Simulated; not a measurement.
## Nudged elastic band, with input and output: TaNH₃Cl₅

System: TaNH₃Cl₅.
Method: RKS PBE/def2-SVP.

It belongs to a series of runs on one base structure; here: band between the two ends. Figures and captions count atoms from 1; the log counts them from 0 in places.

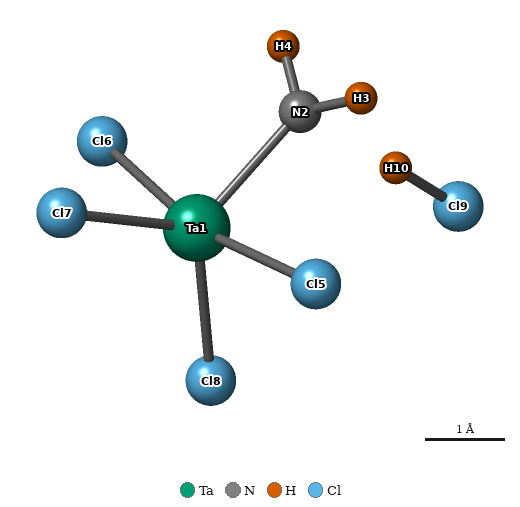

*The input geometry (ball-and-stick view, seen at a tilt; atoms are numbered from 1 in the order of the input). Sticks mark near contacts.*

### Input
```yaml
crystal:
  periodic: [false, false, false]
  atoms:
    - { symbol: Ta, position_ang: [-0.052495, 0.254171, 0.026375] }
    - { symbol: "N", position_ang: [1.928686, 0.010799, 0.220295] }
    - { symbol: H, position_ang: [2.434999, 0.272773, 1.074166] }
    - { symbol: H, position_ang: [2.558186, -0.049542, -0.588488] }
    - { symbol: Cl, position_ang: [0.028216, 0.681737, 2.330612] }
    - { symbol: Cl, position_ang: [0.366525, -0.201962, -2.235356] }
    - { symbol: Cl, position_ang: [-0.966274, 2.322251, -0.441562] }
    - { symbol: Cl, position_ang: [-1.470806, -1.545988, 0.269824] }
    - { symbol: Cl, position_ang: [2.223952, -3.216224, 0.871645] }
    - { symbol: H, position_ang: [2.117812, -1.928414, 0.611987] }
basis:
  gaussian: { orbitals: def2-SVP }
hamiltonian:
  xc: pbe
neb:
  order_check: false
  images: 6
  f_tol: 0.03
  max_iterations: 60
  climbing: false
  final_atoms:
    - { symbol: Ta, position_ang: [-0.01766912, -0.59155421, 0.19654363] }
    - { symbol: "N", position_ang: [2.27256361, 0.03288415, 0.23567207] }
    - { symbol: H, position_ang: [2.46994344, 0.68920156, 1.00479389] }
    - { symbol: H, position_ang: [2.56298789, 0.47884545, -0.64611753] }
    - { symbol: Cl, position_ang: [0.14572955, -0.04025446, 2.48833901] }
    - { symbol: Cl, position_ang: [0.48455418, -0.9701769, -2.07992402] }
    - { symbol: Cl, position_ang: [-0.26811531, 1.70442223, -0.28871141] }
    - { symbol: Cl, position_ang: [-2.23890126, -1.19023031, 0.15467964] }
    - { symbol: Cl, position_ang: [0.88940339, -2.71713233, 0.69761667] }
    - { symbol: H, position_ang: [2.86830464, -0.79640418, 0.37660603] }
  initial_path:
    images:
      - { positions_ang: [[-0.052495, 0.254171, 0.026375], [1.928686, 0.010799, 0.220295], [2.434999, 0.272773, 1.074166], [2.558186, -0.049542, -0.588488], [0.028216, 0.681737, 2.330612], [0.366525, -0.201962, -2.235356], [-0.966274, 2.322251, -0.441562], [-1.470806, -1.545988, 0.269824], [2.223952, -3.216224, 0.871645], [2.117812, -1.928414, 0.611987]] }
      - { positions_ang: [[-0.03420565, 0.18540396, 0.01151022], [2.09776664, -0.00808996, 0.15662744], [2.60501783, 0.04016287, 0.99287256], [2.70454095, 0.0793795, -0.64462346], [0.01795412, 0.52729792, 2.36214268], [0.2705853, -0.176895, -2.30876082], [-1.02259517, 2.28237116, -0.35743557], [-1.41701391, -1.70084757, 0.21360971], [1.82045154, -2.91420485, 1.04971586], [2.12629935, -1.71497703, 0.66383939]] }
      - { positions_ang: [[-0.0159163, 0.11663692, -0.00335457], [2.26684728, -0.02697893, 0.09295988], [2.77503667, -0.19244726, 0.91157911], [2.85089591, 0.20830101, -0.70075893], [0.00769224, 0.37285883, 2.39367337], [0.17464559, -0.151828, -2.38216565], [-1.07891634, 2.24249131, -0.27330913], [-1.36322181, -1.85570714, 0.15739543], [1.41695107, -2.61218569, 1.22778671], [2.13478669, -1.50154006, 0.71569177]] }
      - { positions_ang: [[0.00237305, 0.04786988, -0.01821935], [2.43592792, -0.04586789, 0.02929233], [2.9450555, -0.42505738, 0.83028567], [2.99725086, 0.33722251, -0.75689439], [-0.00256964, 0.21841975, 2.42520405], [0.07870589, -0.126761, -2.45557047], [-1.13523751, 2.20261147, -0.1891827], [-1.30942972, -2.01056671, 0.10118114], [1.01345061, -2.31016654, 1.40585757], [2.14327404, -1.28810309, 0.76754416]] }
      - { positions_ang: [[0.00734818, -0.07294801, 0.00609045], [2.48505329, -0.04271287, 0.03148905], [2.95004756, -0.36556759, 0.82037537], [2.99793685, 0.41270643, -0.76512718], [0.01421801, 0.11527811, 2.44773648], [0.0955672, -0.23650598, -2.4333659], [-1.03550056, 2.11435022, -0.1673469], [-1.41915762, -1.95974419, 0.08473194], [0.82280081, -2.23886773, 1.38099638], [2.25048727, -1.1263874, 0.73391831]] }
      - { positions_ang: [[-0.00099092, -0.24581674, 0.06957485], [2.4142234, -0.01751386, 0.09955006], [2.79001286, -0.01397787, 0.88184821], [2.85295386, 0.43475277, -0.7254573], [0.05805519, 0.06343392, 2.46127066], [0.22522953, -0.48106295, -2.31555194], [-0.77970548, 1.97770756, -0.20780174], [-1.6924055, -1.70323956, 0.10804784], [0.84500167, -2.39828926, 1.15320315], [2.4564264, -1.016393, 0.61481422]] }
      - { positions_ang: [[-0.00933002, -0.41868548, 0.13305924], [2.3433935, 0.00768514, 0.16761107], [2.62997815, 0.33761185, 0.94332105], [2.70797087, 0.45679911, -0.68578741], [0.10189237, 0.01158973, 2.47480483], [0.35489185, -0.72561992, -2.19773798], [-0.52391039, 1.84106489, -0.24825657], [-1.96565338, -1.44673494, 0.13136374], [0.86720253, -2.5577108, 0.92540991], [2.66236552, -0.90639859, 0.49571012]] }
      - { positions_ang: [[-0.01766912, -0.59155421, 0.19654363], [2.27256361, 0.03288415, 0.23567207], [2.46994344, 0.68920156, 1.00479389], [2.56298789, 0.47884545, -0.64611753], [0.14572955, -0.04025446, 2.48833901], [0.48455418, -0.9701769, -2.07992402], [-0.26811531, 1.70442223, -0.28871141], [-2.23890126, -1.19023031, 0.15467964], [0.88940339, -2.71713233, 0.69761667], [2.86830464, -0.79640418, 0.37660603]] }
```

Run as:
```bash
dft run input.yaml --threads 4 --pin off --max-ram 5120MiB --backend cpu --events-out ev --progress --plain --runs-dir out
```

### Log
```
Engine: dft, aarch64-unknown-linux-gnu
Functional definition: PBE
  parameter kappa = 0.804
  parameter beta = 0.06672455060314922
  exchange = pbe_x(kappa = kappa, mu = beta*pi^2/3)
  correlation = pbe_c(beta = beta)
1625 factors; their error is unknown
mean field evaluation 1: about -65655.8650 eV, gradient 6.5e1 eV
mean field evaluation 2: about -65556.2749 eV, gradient 1.8e2 eV
mean field evaluation 4: about -65660.7914 eV, gradient 4.1e1 eV
mean field evaluation 8: about -65664.8312 eV, gradient 3.1e-1 eV
mean field evaluation 16: about -65664.7354 eV, gradient 2.4e-3 eV
mean field -65664.73544716 eV, -2413.1345185268 hartree, gradient 3.5e-5 eV, S^2 0.000000; 0 other end points of the search recorded, 0 dependent functions left out
the calculation of the forces begins
reference -65664.73551134 eV, -2413.1345208855 hartree; 54, 54 occupied and 97, 97 virtual orbitals, 1625 factors
1625 factors; their error is unknown
mean field evaluation 32: about -65666.1746 eV, gradient 1.4e-1 eV
mean field -65666.17464042 eV, -2413.1874079035 hartree, gradient 4.7e-5 eV, S^2 0.000000; 0 other end points of the search recorded, 0 dependent functions left out
[... from here on the field's lines of each further geometry are left out, up to the last ...]
NEB iter   1: max|band force component| = 1.065e1 eV/Å  barrier→ = 4.6457 eV  barrier← = 6.0849 eV  Δτ_max = 0.2000 Å  (288 SCF iters)
NEB iter   2: max|band force component| = 2.582e0 eV/Å  barrier→ = 2.0065 eV  barrier← = 3.4457 eV  Δτ_max = 0.2000 Å  (244 SCF iters)
NEB iter   3: max|band force component| = 2.373e0 eV/Å  barrier→ = 0.6437 eV  barrier← = 2.0829 eV  Δτ_max = 0.1961 Å  (227 SCF iters)
NEB iter   4: max|band force component| = 1.445e0 eV/Å  barrier→ = 0.3441 eV  barrier← = 1.7833 eV  Δτ_max = 0.2000 Å  (214 SCF iters)
NEB iter   5: max|band force component| = 1.168e0 eV/Å  barrier→ = 0.1356 eV  barrier← = 1.5748 eV  Δτ_max = 0.1981 Å  (208 SCF iters)
NEB iter   6: max|band force component| = 5.934e-1 eV/Å  barrier→ = 0.0992 eV  barrier← = 1.5384 eV  Δτ_max = 0.2000 Å  (204 SCF iters)
NEB iter   7: max|band force component| = 3.542e-1 eV/Å  barrier→ = 0.0847 eV  barrier← = 1.5239 eV  Δτ_max = 0.1188 Å  (212 SCF iters)
NEB iter   8: max|band force component| = 2.586e-1 eV/Å  barrier→ = 0.0737 eV  barrier← = 1.5129 eV  Δτ_max = 0.0447 Å  (208 SCF iters)
NEB iter   9: max|band force component| = 2.161e-1 eV/Å  barrier→ = 0.0720 eV  barrier← = 1.5112 eV  Δτ_max = 0.0286 Å  (192 SCF iters)
NEB iter  10: max|band force component| = 9.650e-2 eV/Å  barrier→ = 0.0708 eV  barrier← = 1.5100 eV  Δτ_max = 0.0119 Å  (191 SCF iters)
NEB iter  11: max|band force component| = 9.693e-2 eV/Å  barrier→ = 0.0706 eV  barrier← = 1.5098 eV  Δτ_max = 0.0059 Å  (197 SCF iters)
NEB iter  12: max|band force component| = 4.289e-2 eV/Å  barrier→ = 0.0706 eV  barrier← = 1.5097 eV  Δτ_max = 0.0119 Å  (197 SCF iters)
the calculation of the forces begins
reference -65666.11755911 eV, -2413.1853102042 hartree; 54, 54 occupied and 97, 97 virtual orbitals, 1625 factors
1625 factors; their error is unknown
mean field -65664.66490142 eV, -2413.1319260186 hartree, gradient 1.4e-5 eV, S^2 0.000000; 1 other end points of the search recorded, 0 dependent functions left out
the calculation of the forces begins
reference -65664.66496583 eV, -2413.1319283859 hartree; 54, 54 occupied and 97, 97 virtual orbitals, 1625 factors
NEB iter  13: max|band force component| = 2.889e-2 eV/Å  barrier→ = 0.0705 eV  barrier← = 1.5097 eV  Δτ_max = 0.0000 Å  (391 SCF iters)
```

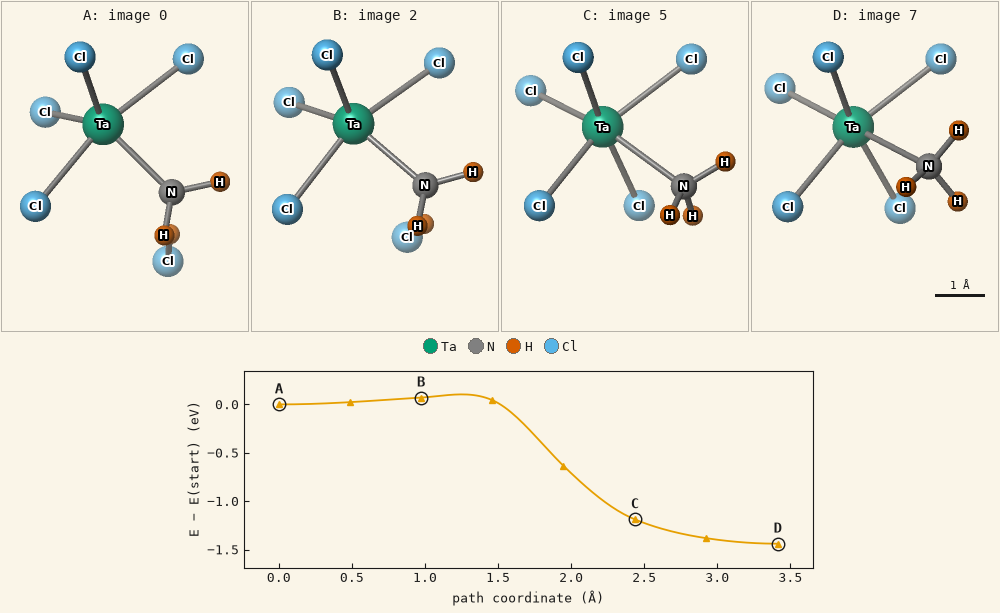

*Images of the last band (counted from 0; ball-and-stick, seen at a tilt) above the energy along the path; the line is a cubic interpolation that uses the forces.*

The highest image is number 2, 0.071 eV above the start and 1.510 eV above the end; the end lies 1.439 eV below the start. The path is 3.41 Å long. The band converged in 13 iterations.

```
Total energy: -65664.66496583 eV, -2413.1319283859 hartree
Atom 0 at     0.020730     0.072484     0.067610 Å, force    -0.002059     0.024453    -0.007191 eV/Å
Atom 1 at     2.048592     0.116485     0.206998 Å, force    -0.017816     0.023479    -0.006631 eV/Å
Atom 2 at     2.540256     0.447698     1.045196 Å, force    -0.006676    -0.005708     0.001003 eV/Å
Atom 3 at     2.661343     0.119705    -0.616756 Å, force    -0.006532    -0.006076     0.000749 eV/Å
Atom 4 at     0.143568     0.352542     2.390453 Å, force    -0.005700     0.011828    -0.003092 eV/Å
Atom 5 at     0.474752    -0.548122    -2.145563 Å, force    -0.007290     0.013031    -0.001124 eV/Å
Atom 6 at    -0.843066     2.134294    -0.405114 Å, force    -0.008407     0.026239    -0.005389 eV/Å
Atom 7 at    -1.700577    -1.477119     0.250430 Å, force     0.017084    -0.000591     0.000626 eV/Å
Atom 8 at     1.711929    -2.939325     0.782146 Å, force     0.042872    -0.035658     0.010973 eV/Å
Atom 9 at     2.111274    -1.679041     0.564097 Å, force    -0.005474    -0.050998     0.010076 eV/Å
Dipole moment:     0.447689     0.476438    -0.061274 e Å
this run last wrote the band of iteration 13 to [file]
```

### The last band as extended XYZ (Å, eV, eV/Å)
```
10
Properties=species:S:1:pos:R:3:forces:R:3 image=0 energy=-65664.73545
Ta   -0.0525    0.2542    0.0264   -0.0038   0.0008  -0.0003
N     1.9287    0.0108    0.2203    0.0018   0.0003   0.0008
H     2.4350    0.2728    1.0742    0.0014  -0.0004   0.0000
H     2.5582   -0.0495   -0.5885    0.0018  -0.0005  -0.0003
Cl    0.0282    0.6817    2.3306   -0.0004   0.0005   0.0010
Cl    0.3665   -0.2020   -2.2354   -0.0004  -0.0003  -0.0006
Cl   -0.9663    2.3223   -0.4416    0.0001   0.0003  -0.0001
Cl   -1.4708   -1.5460    0.2698    0.0003  -0.0014   0.0000
Cl    2.2240   -3.2162    0.8716   -0.0009   0.0026  -0.0007
H     2.1178   -1.9284    0.6120    0.0001  -0.0020   0.0002
10
Properties=species:S:1:pos:R:3:forces:R:3 image=1 energy=-65664.71221
Ta   -0.0184    0.1750    0.0433   -0.0059   0.0166  -0.0058
N     1.9875    0.0812    0.2111   -0.0054  -0.0051   0.0019
H     2.4866    0.3802    1.0572   -0.0113  -0.0137  -0.0007
H     2.6098    0.0529   -0.6050   -0.0100  -0.0139   0.0034
Cl    0.0811    0.5059    2.3620   -0.0110   0.0293  -0.0041
Cl    0.4196   -0.3930   -2.1887   -0.0112   0.0290  -0.0065
Cl   -0.8972    2.2412   -0.4304   -0.0086   0.0209  -0.0044
Cl   -1.5757   -1.5227    0.2632    0.0218  -0.0062   0.0024
Cl    1.9661   -3.1075    0.8338    0.0436  -0.0282   0.0097
H     2.1095   -1.8137    0.5930   -0.0022  -0.0287   0.0042
10
Properties=species:S:1:pos:R:3:forces:R:3 image=2 energy=-65664.66490
Ta    0.0207    0.0725    0.0676   -0.0021   0.0245  -0.0072
N     2.0486    0.1165    0.2070   -0.0178   0.0235  -0.0066
H     2.5403    0.4477    1.0452   -0.0067  -0.0057   0.0010
H     2.6613    0.1197   -0.6168   -0.0065  -0.0061   0.0007
Cl    0.1436    0.3525    2.3905   -0.0057   0.0118  -0.0031
Cl    0.4748   -0.5481   -2.1456   -0.0073   0.0130  -0.0011
Cl   -0.8431    2.1343   -0.4051   -0.0084   0.0262  -0.0054
Cl   -1.7006   -1.4771    0.2504    0.0171  -0.0006   0.0006
Cl    1.7119   -2.9393    0.7821    0.0429  -0.0357   0.0110
H     2.1113   -1.6790    0.5641   -0.0055  -0.0510   0.0101
10
Properties=species:S:1:pos:R:3:forces:R:3 image=3 energy=-65664.68976
Ta    0.0314   -0.0674    0.1024    0.0130  -0.2045   0.0272
N     2.1431   -0.0492    0.2431    0.1511  -0.1897   0.0438
H     2.5695    0.4353    1.0431    0.0261  -0.0125   0.0069
H     2.6844    0.1178   -0.6145    0.0223  -0.0056  -0.0018
Cl    0.1753    0.3292    2.4032    0.0322  -0.0189   0.0136
Cl    0.4861   -0.5399   -2.1436    0.0297  -0.0189   0.0045
Cl   -0.8061    2.0243   -0.3553    0.0422  -0.1661   0.0356
Cl   -1.7754   -1.4821    0.2501   -0.0969  -0.0248  -0.0025
Cl    1.5146   -2.7640    0.7124   -0.2796   0.2581  -0.0667
H     2.1458   -1.4045    0.4986    0.0599   0.3829  -0.0607
10
Properties=species:S:1:pos:R:3:forces:R:3 image=4 energy=-65665.36903
Ta    0.0198   -0.2415    0.1446   -0.0394  -0.5802   0.0932
N     2.2331   -0.0996    0.2485    0.2881  -0.1438   0.0473
H     2.6092    0.4358    1.0403    0.1011   0.0521   0.0044
H     2.7079    0.1422   -0.6295    0.1005   0.0534  -0.0160
Cl    0.2111    0.2926    2.4218    0.0448  -0.0231   0.0100
Cl    0.4765   -0.5125   -2.1413    0.0423  -0.0214   0.0032
Cl   -0.7619    1.9252   -0.2834    0.1474  -0.3535   0.0711
Cl   -1.8670   -1.5070    0.2597   -0.2933  -0.0926  -0.0015
Cl    1.2394   -2.6592    0.6376   -0.8908   0.3664  -0.1124
H     2.3008   -1.1763    0.4412    0.4992   0.7427  -0.0993
10
Properties=species:S:1:pos:R:3:forces:R:3 image=5 energy=-65665.92317
Ta   -0.0070   -0.4094    0.1704   -0.0357  -0.2332   0.0383
N     2.2872   -0.0586    0.2466    0.0713   0.0632  -0.0150
H     2.6300    0.5205    1.0237    0.0312   0.1059  -0.0180
H     2.7299    0.2192   -0.6387    0.0323   0.1066  -0.0146
Cl    0.2180    0.2315    2.4284    0.0158  -0.1021   0.0187
Cl    0.4935   -0.5980   -2.1263    0.0171  -0.1007   0.0248
Cl   -0.6797    1.8053   -0.2743    0.1203  -0.1608   0.0374
Cl   -2.0395   -1.4612    0.2402   -0.2475   0.0710  -0.0283
Cl    1.0069   -2.6009    0.6294   -0.3294   0.0780  -0.0334
H     2.5296   -1.0488    0.4402    0.3246   0.1721  -0.0100
10
Properties=species:S:1:pos:R:3:forces:R:3 image=6 energy=-65666.11749
Ta   -0.0255   -0.5131    0.1851   -0.0086  -0.0490   0.0081
N     2.2899   -0.0096    0.2416    0.0044   0.0287  -0.0126
H     2.5698    0.6352    0.9940   -0.0275   0.0455  -0.0125
H     2.6762    0.3284   -0.6510   -0.0288   0.0516  -0.0095
Cl    0.1937    0.0893    2.4580   -0.0065  -0.0759   0.0188
Cl    0.4911   -0.7722   -2.1047   -0.0053  -0.0759   0.0115
Cl   -0.4914    1.7495   -0.2726    0.0926  -0.0244   0.0105
Cl   -2.1743   -1.3298    0.1998   -0.0668   0.0677  -0.0173
Cl    0.9138   -2.6544    0.6499   -0.0483  -0.0281   0.0030
H     2.7255   -0.9237    0.4393    0.0949   0.0599   0.0000
10
Properties=species:S:1:pos:R:3:forces:R:3 image=7 energy=-65666.17464
Ta   -0.0177   -0.5916    0.1965    0.0041   0.0042  -0.0016
N     2.2726    0.0329    0.2357   -0.0074  -0.0026  -0.0012
H     2.4699    0.6892    1.0048    0.0028   0.0015   0.0001
H     2.5630    0.4788   -0.6461    0.0029   0.0016   0.0001
Cl    0.1457   -0.0403    2.4883   -0.0019  -0.0014   0.0039
Cl    0.4846   -0.9702   -2.0799   -0.0009  -0.0034  -0.0020
Cl   -0.2681    1.7044   -0.2887   -0.0024   0.0015   0.0000
Cl   -2.2389   -1.1902    0.1547    0.0005   0.0021  -0.0001
Cl    0.8894   -2.7171    0.6976    0.0013  -0.0039   0.0003
H     2.8683   -0.7964    0.3766    0.0011   0.0004   0.0004
```

### Summary

```tsv
quantity	value
outcome	converged
highest image above the start	0.070 eV
highest image above the end	1.510 eV
hardware	4 threads of Arm Neoverse V2, 24 GiB of memory available, shared host
wall time	3.2 min (CPU time 12 min)
peak memory	0.26 GiB
```

### Remarks

Whether the highest image is a saddle point, and of what order, was not checked.
